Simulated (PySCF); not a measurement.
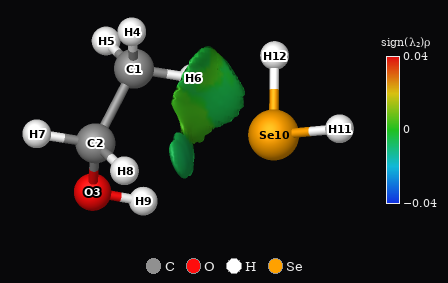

Figure 1: C2H8OSe, SMILES `CCO.[SeH2]`. Non-covalent interaction surfaces between the fragments (reduced density gradient s = 0.5, coloured by sign(λ₂)ρ in a.u.; trimmed to the region between the fragments where ρ is under 0.06 a.u.). Fragment A: H6C2O (atoms 1–9); fragment B: H2Se.

Level of theory: r2SCAN/def2-SVP (PySCF), at a geometry from GFN2-xTB. GFN2-xTB bond lengths at metals and heavier atoms can be off by up to 0.1 Å and shapes distorted, which carries into these values.

Which interactions hold the two fragments together?

Bond critical points between the fragments: H8···Se10, weak C–H hydrogen bond, 2.98 Å, ρ = 0.007 a.u.; H6···Se10, 3.17 Å, ρ = 0.005 a.u. All are weak and appear green, as weak hydrogen bonds do. Several contacts close a ring, whose ring point adds a part with positive λ₂ between them. The pose is a local one from a semi-empirical search, not shown to be the most stable.

How strongly are they bound?

The counterpoise-corrected interaction energy of the frozen fragments is −0.6 kcal/mol without dispersion correction and −1.1 kcal/mol with D3(BJ). The pair geometry is semi-empirical, not a minimum at this level.

The PySCF run behind this (12 atoms in its input) took 81 s of wall time on one thread of Arm Neoverse V1. The host was shared with other jobs, which can slow a run.
